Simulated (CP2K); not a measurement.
Consider acetate at its PBE geometry (Å).

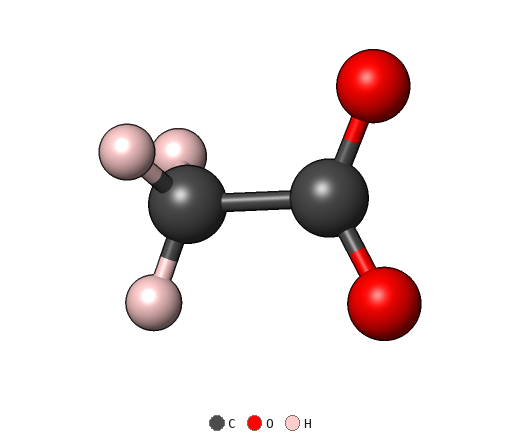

The molecule (carbon dark grey, oxygen red, hydrogen pink).

```xyz
7

C    -0.6443   -0.1609   -0.0061
C     0.8815    0.1912    0.0047
O     1.6900   -0.7835   -0.1283
O     1.1395    1.4293    0.1485
H    -1.1094    0.1856    0.9306
H    -0.8160   -1.2407   -0.1219
H    -1.1414    0.3791   -0.8275
```

Method: CP2K XAS_TDP, all-electron GAPW, PBEh(45%), aug-cc-pVDZ, TDA, GW2X-corrected core level, no relativity.

Where do the C K-edge lines lie, and how strong are they?

Leading lines: C1 288.54 eV and C2 290.27 eV. The leading line of an atom is its first one with 35 % of the strongest within 2.5 eV of its lowest line over the strength cut. Core ionisation energies at this level: C1 287.17 and C2 289.63 eV.

The first six lines of each atom with a strength over 0.0015:

```
                    atom  energy (eV)  states  strength, one atom  above the computed threshold
C1 (bonded to C and 3 H)       288.54       1              0.0041                           yes
                               289.27       1              0.0105                           yes
                               289.41       1              0.0097                           yes
                               291.11       1              0.0048                           yes
                               291.39       1              0.0103                           yes
                               291.55       1              0.0076                           yes
C2 (bonded to C and 2 O)       290.27       1              0.0716                           yes
                               292.33       2              0.0016                           yes
                               292.87       1              0.0038                           yes
                               293.82       1              0.0034                           yes
                               294.02       2              0.0021                           yes
                               296.34       1              0.0155                           yes
```

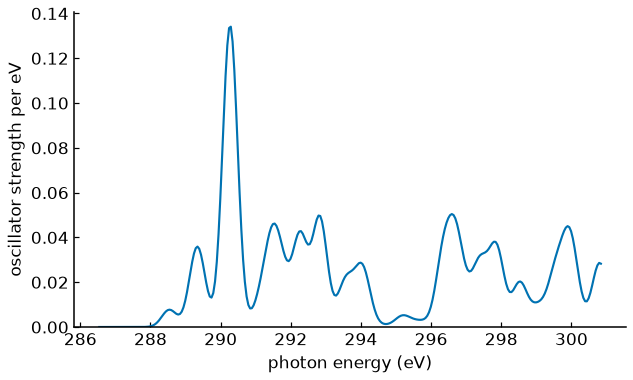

All atoms added, broadened by 0.5 eV.

Lines are vertical, at one geometry, with no vibrational structure. GW2X ionisation energies and lines can be off by 1 to 2 eV either way, and a good line position may hide errors that cancel. These values hold no scalar relativity, about 0.1 eV for C 1s. Rydberg lines, and the discretised continuum above threshold, depend on the basis and the box. The ion (charge -1) is isolated, with no counter-ion or solvent. In an isolated anion many lines lie above the ionisation threshold and are held only by the finite basis.

Cost of the run (CP2K, core-level spectrum, PBEh(45%), all-electron, C2H3O2, 7 atoms, charge -1, basis aug-cc-pVDZ): 14 s of wall time on 2 threads of Arm Neoverse V1, shared host.

[Banner, clock and machine lines of the logs are left out without a mark of their own.]

[Logs are printed without paths, hosts, clocks, repeated set-up lines and the standing remarks that a program may print on its own settings, such as how far it seeks lower states.]

[Hosts, paths, dates, database ids (printed as entryN), source tags and the programs' standing remarks are cut or masked in the printed files.]
